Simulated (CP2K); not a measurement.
**PM6 run of [BSiNH5]− (SMILES BN[SiH2-])**

Aim: the vertical ionisation energy of [BSiNH5]− at PM6, from 2 runs. 

The calculation is run with CP2K 2026.2.

5 further runs of the same task are left out: 1 that didn't finish, 4 set aside as unsound or not needed.

## 1. Starting point

[BSiNH5]− has 8 atoms, charge -1, and is taken as a singlet. As SMILES, `BN[SiH2-]`. The shape is that of a GFN2-xTB optimisation. This is one conformer, not always the lowest.

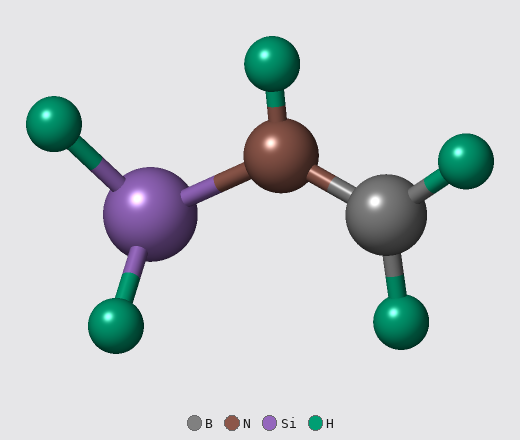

The structure, seen from a chosen angle (boron grey, nitrogen brown, silicon purple, hydrogen teal).

## 2. Energy and forces at PM6

File qs.inp:

```
&GLOBAL
    PROJECT qs
    RUN_TYPE ENERGY_FORCE
    PRINT_LEVEL MEDIUM
&END GLOBAL
&FORCE_EVAL
    METHOD Quickstep
    &DFT
        CHARGE -1
        &QS
            METHOD PM6
            EPS_DEFAULT 1.0E-10
            &SE
                &COULOMB
                    CUTOFF [angstrom] 50
                    RC_RANGE [angstrom] 0
                &END COULOMB
                &EXCHANGE
                    CUTOFF [angstrom] 50
                    RC_RANGE [angstrom] 0
                &END EXCHANGE
            &END SE
        &END QS
        &POISSON
            PERIODIC NONE
            POISSON_SOLVER ANALYTIC
        &END POISSON
        &SCF
            SCF_GUESS ATOMIC
            EPS_SCF 1.0E-06
            MAX_SCF 40
            &OT
                MINIMIZER DIIS
                PRECONDITIONER FULL_ALL
            &END OT
            &OUTER_SCF
                EPS_SCF 1.0E-06
                MAX_SCF 10
            &END OUTER_SCF
        &END SCF
        &PRINT
            &MOMENTS
                PERIODIC F
                REFERENCE COM
                MAX_MOMENT 1
            &END MOMENTS
            &MO_CUBES
                NLUMO 3
                NHOMO -1
                WRITE_CUBE F
            &END MO_CUBES
            &HIRSHFELD OFF
            &END HIRSHFELD
        &END PRINT
    &END DFT
    &SUBSYS
        &CELL
            ABC 12 13.8 13.5
            PERIODIC NONE
        &END CELL
        &COORD
            B     -0.512940     1.034250    -0.713740
            N     -0.251440     0.223910     0.347480
            Si     0.129150    -1.539690     0.385180
            H     -0.507680     0.589930    -1.815460
            H     -0.761340     2.202590    -0.564570
            H     -0.288020     0.625650     1.274290
            H      1.264390    -1.603920    -0.586060
            H      0.927900    -1.532720     1.672890
        &END COORD
        &TOPOLOGY
            &CENTER_COORDINATES
            &END CENTER_COORDINATES
        &END TOPOLOGY
    &END SUBSYS
    ! extra output
    &PRINT
        &FORCES ON
        &END FORCES
    &END PRINT
&END FORCE_EVAL
```

Launch:

```console
$ OMP_NUM_THREADS=1 cp2k.psmp qs.inp > qs.out
```

The program printed:

```text
CP2K| version string:                                       CP2K version 2026.2
[...]
 GLOBAL| Method name                                                        CP2K
[...]
 GLOBAL| Run type                                                   ENERGY_FORCE
[...]
                             - Atoms:                                          8
[...]
                             - Spherical basis functions:                     22
[...]
 Number of electrons:                                                         18
[...]
     1 OT DIIS     0.15E+00    0.0     0.32430234       -10.6142757193 -1.06E+01
[...]
     7 OT DIIS     0.15E+00    0.0     0.00000063       -13.8378099818 -6.06E-11
  *** SCF run converged in     7 steps ***
  Core-core repulsion energy [eV]:                            682.44662406230134
  Core Hamiltonian energy [eV]:                              -584.92879802806613
  Two-electron integral energy [eV]:                         -948.12757036594189
  Electronic energy [eV]:                                   -1058.99258321103707
  Total energy [eV]:                                         -376.54595914873568
  Atomic reference energy [eV]:                               375.93285465634295
  Heat of formation [kcal/mol]:                               -14.13852659296687
[...]
 SE_DIPOLE| Moment [Debye]         -0.94778259      -3.29350223      -1.09168291
 SE_DIPOLE| Derivative [a.u.]       0.00000000       0.00000000       0.00000000
 *** WARNING in qs_scf_post_se.F:140 :: Printing of MO cube files not ***
 *** implemented for Semi-Empirical method.                           ***
 ENERGY| Total FORCE_EVAL ( QS ) energy [hartree]            -13.837809981817539
 FORCES| Atomic forces [hartree/bohr]
 FORCES|   Atom     x               y               z               |f|
 FORCES|      1 -5.55614822E-03  2.19553185E-02 -1.39625487E-02   2.66056302E-02
 FORCES|      2 -4.64446368E-03  1.69329336E-02  1.77848920E-02   2.49919520E-02
 FORCES|      3  2.91300095E-04 -3.69377940E-02  1.26669249E-03   3.69606547E-02
 FORCES|      4  4.67429994E-04  4.28019462E-04 -2.70466376E-03   2.77793044E-03
 FORCES|      5  5.40851829E-04 -5.90405538E-03 -8.77635566E-04   5.99338258E-03
 FORCES|      6 -2.23040423E-03  8.91418125E-03  9.03718196E-04   9.23331126E-03
 FORCES|      7  7.83382330E-03 -3.57321388E-03 -8.93030533E-03   1.24051198E-02
 FORCES|      8  3.29761091E-03 -1.81538946E-03  6.51985072E-03   7.52850118E-03
 FORCES| Sum    -2.08166817E-17  1.11022302E-16  3.19189120E-16
 FORCES| Total atomic force                                       3.38586739E-16
[...]
```

Wall time 0.95 s (1 thread of Arm Neoverse N1, shared host); peak memory 0.14 GiB.

## 3. Doublet neutral BSiNH5, same level

File molecule.inp:

```
&GLOBAL
   PROJECT molecule
   RUN_TYPE ENERGY_FORCE
   PRINT_LEVEL MEDIUM
&END GLOBAL
&FORCE_EVAL
   METHOD QS
   &DFT
      MULTIPLICITY 2
      SPIN_POLARIZED T
      &QS
         METHOD PM6
         EPS_DEFAULT 1.0E-10
         &SE
            &COULOMB
               CUTOFF [angstrom] 50
               RC_RANGE [angstrom] 0
            &END COULOMB
            &EXCHANGE
               CUTOFF [angstrom] 50
               RC_RANGE [angstrom] 0
            &END EXCHANGE
         &END SE
      &END QS
      &POISSON
         PERIODIC NONE
         POISSON_SOLVER ANALYTIC
      &END POISSON
      &SCF
         SCF_GUESS ATOMIC
         EPS_SCF 1.0E-06
         MAX_SCF 50
         &OT
            MINIMIZER DIIS
            PRECONDITIONER FULL_ALL
         &END OT
         &OUTER_SCF
            EPS_SCF 1.0E-06
            MAX_SCF 8
         &END OUTER_SCF
      &END SCF
      &PRINT
         &MOMENTS
            PERIODIC F
            REFERENCE COM
            MAX_MOMENT 1
         &END MOMENTS
         &MO_CUBES
            NLUMO 3
            NHOMO -1
            WRITE_CUBE F
         &END MO_CUBES
         &HIRSHFELD OFF
         &END HIRSHFELD
      &END PRINT
   &END DFT
   &SUBSYS
      &CELL
         ABC 12 13.8 13.5
         PERIODIC NONE
      &END CELL
      &COORD
         B     -0.512940     1.034250    -0.713740
         N     -0.251440     0.223910     0.347480
         Si     0.129150    -1.539690     0.385180
         H     -0.507680     0.589930    -1.815460
         H     -0.761340     2.202590    -0.564570
         H     -0.288020     0.625650     1.274290
         H      1.264390    -1.603920    -0.586060
         H      0.927900    -1.532720     1.672890
      &END COORD
      &TOPOLOGY
         &CENTER_COORDINATES
         &END CENTER_COORDINATES
      &END TOPOLOGY
   &END SUBSYS
   &PRINT
      &FORCES ON
      &END FORCES
   &END PRINT
&END FORCE_EVAL
```

Launch:

```console
$ OMP_NUM_THREADS=1 cp2k.psmp -i molecule.inp -o molecule.out
```

The program printed:

```text
CP2K| version string:                                       CP2K version 2026.2
[...]
 GLOBAL| Method name                                                        CP2K
[...]
 GLOBAL| Run type                                                   ENERGY_FORCE
[...]
                             - Atoms:                                          8
[...]
                             - Spherical basis functions:                     22
[...]
 Number of electrons:                                                          9
[...]
     1 OT DIIS     0.15E+00    0.0     0.16374179       -10.4278491879 -1.04E+01
[...]
     7 OT DIIS     0.15E+00    0.0     0.00000067       -13.7626436291 -7.73E-10
  *** SCF run converged in     7 steps ***
  Core-core repulsion energy [eV]:                            682.44662406230134
  Core Hamiltonian energy [eV]:                              -567.15850177677942
  Two-electron integral energy [eV]:                         -979.57740191571941
  Electronic energy [eV]:                                   -1056.94720273463918
  Total energy [eV]:                                         -374.50057867233767
  Atomic reference energy [eV]:                               375.93285465634295
  Heat of formation [kcal/mol]:                                33.02907145452168
[...]
 SE_DIPOLE| Moment [Debye]          0.15214484       1.34412757      -1.43175040
 SE_DIPOLE| Derivative [a.u.]       0.00000000       0.00000000       0.00000000
 *** WARNING in qs_scf_post_se.F:140 :: Printing of MO cube files not ***
 *** implemented for Semi-Empirical method.                           ***
 ENERGY| Total FORCE_EVAL ( QS ) energy [hartree]            -13.762643629193246
 FORCES| Atomic forces [hartree/bohr]
 FORCES|   Atom     x               y               z               |f|
 FORCES|      1 -1.13877213E-02  3.36232391E-02 -3.41998964E-02   4.92933598E-02
 FORCES|      2 -1.27827048E-03 -3.48215901E-02  3.43825629E-02   4.89524028E-02
 FORCES|      3  3.25601068E-02  1.88788920E-02  4.19858300E-03   3.78708492E-02
 FORCES|      4  4.19400799E-05 -2.60002783E-04 -2.90199900E-03   2.91392495E-03
 FORCES|      5  2.06316283E-03 -5.88130490E-03 -3.87399485E-04   6.24471509E-03
 FORCES|      6 -2.02288058E-03  9.71461459E-03  5.26733580E-03   1.12343495E-02
 FORCES|      7 -8.22161832E-03 -1.10766158E-02 -6.62618726E-03   1.53033586E-02
 FORCES|      8 -1.17547191E-02 -1.01772321E-02  2.67000542E-04   1.55505872E-02
 FORCES| Sum    -1.38777878E-17  1.21430643E-16  1.38777878E-16
 FORCES| Total atomic force                                       1.84925103E-16
[...]
```

Wall time 1.6 s (1 thread of Arm Neoverse N1, shared host); peak memory 0.14 GiB.

## 4. Results

At PM6:

| quantity | value |
| --- | --- |
| singlet [BSiNH5]−: total energy | -13.83781 Eh |
| singlet [BSiNH5]−: heat of formation at this unrelaxed shape | -14.1 kcal/mol |
| singlet [BSiNH5]−: largest force on an atom | 1.901 eV/Å |
| doublet neutral BSiNH5: total energy | -13.76264 Eh |
| doublet neutral BSiNH5: dipole moment | 1.97 D |
| doublet neutral BSiNH5: heat of formation at this unrelaxed shape | 33.0 kcal/mol |
| doublet neutral BSiNH5: largest force on an atom | 2.535 eV/Å |
| vertical detachment energy (to the doublet neutral) | 2.045 eV |

In words: Removing an electron at fixed nuclei costs 2.05 eV (197 kJ/mol). The largest force (singlet [BSiNH5]−) is 1.90 eV/Å: the shape isn't a stationary point for this species at this level.
